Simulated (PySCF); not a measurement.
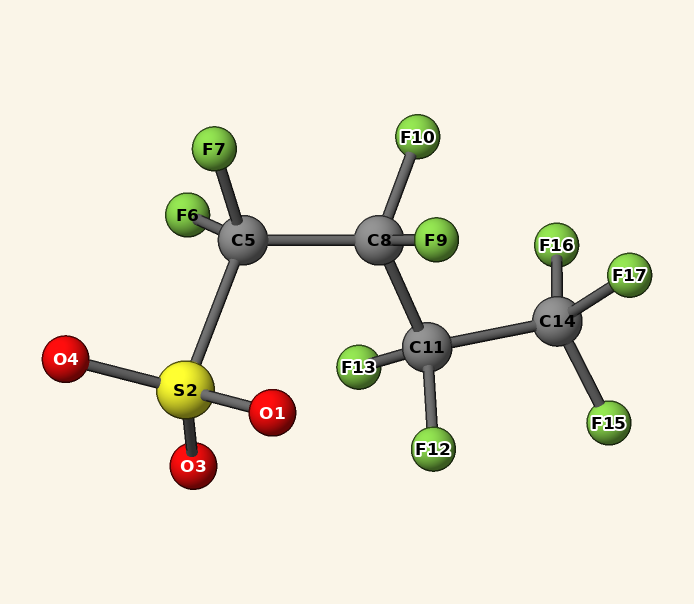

The questions are on IAO charges. State: charge −1, singlet. The geometry was computed by an optimisation with GFN2-xTB. No frequency run is at hand to confirm it as a minimum. Level of theory: PBE0/def2-SVPD, gas phase (PySCF 2.14.0).

List the IAO charges.

| atom | value (e) |
| --- | --- |
| O1 | −0.95 |
| S2 | 2.22 |
| O3 | −0.95 |
| O4 | −0.94 |
| C5 | 0.28 |
| F6 | −0.29 |
| F7 | −0.29 |
| C8 | 0.51 |
| F9 | −0.26 |
| F10 | −0.30 |
| C11 | 0.51 |
| F12 | −0.25 |
| F13 | −0.26 |
| C14 | 0.79 |
| F15 | −0.27 |
| F16 | −0.27 |
| F17 | −0.27 |

Timing: the TDDFT PBE0/def2-SVPD run behind this (17 atoms in its input) took 4.7 min of wall time on one thread of Arm Neoverse N1, with a peak memory of 0.74 GiB. The host was shared with other jobs, which can slow a run.
